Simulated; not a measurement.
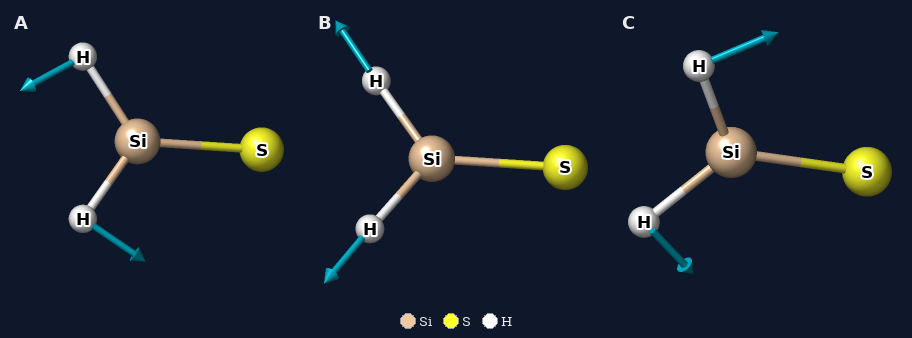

3 normal modes of one molecule or complex, as arrows. Harmonic vibrations computed with RKS PBE0-D4/def2-TZVP at a stationary point of the same level.

> Match the panels to the wavenumbers 618 cm⁻¹, 1003 cm⁻¹, 2223 cm⁻¹.

A: 618 cm⁻¹, H–Si–S bending
B: 2223 cm⁻¹, in-phase stretching of 2 Si–H bonds
C: 1003 cm⁻¹, H–Si–H bending

Cost: the PBE0-D4/def2-TZVP vibrational analysis behind this (4 atoms in its input) took 4 s of wall time on 4 threads of Arm Neoverse V2. The host was shared with other jobs. The program was a development build.
